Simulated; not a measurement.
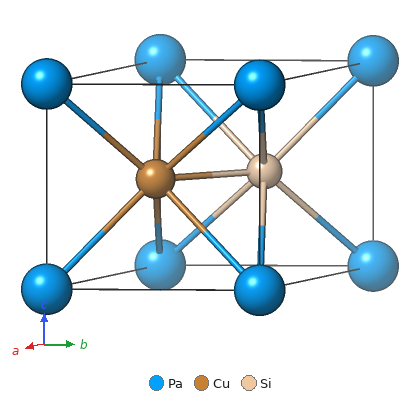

PaCuSi, space group P-6m2 (No. 187), a = 3.963 Å, b = 3.963 Å, c = 3.853 Å, α = 90.00°, β = 90.00°, γ = 120.00°. Source: the geometry relaxed at fixed volume with the program, DFT PBEsol, scalar-relativistic, plane waves, PAW; the starting structure was generated, so it need not be a known form of this composition. Forms under 0.4 % of the area are left out. Forms are taken in the Laue class: a face and its opposite count as one form.

Q: Which faces does the BFDH rule predict for this crystal?

A: The forms computed, by share of the surface:

| form | faces | d (Å) | share of area (%) |
| --- | --- | --- | --- |
| {100} | 6 | 3.432 | 64.1 |
| {001} | 2 | 3.853 | 35.9 |

The crystal is roughly equant (blocky). Widths along a, b and c stand as 1.00 : 1.00 : 0.77.

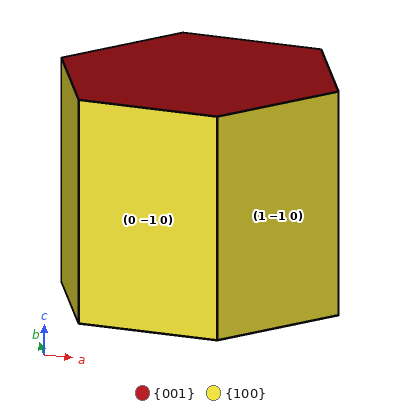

The computed shape, faces indexed. The rule is geometric and ignores bonding and growth conditions.
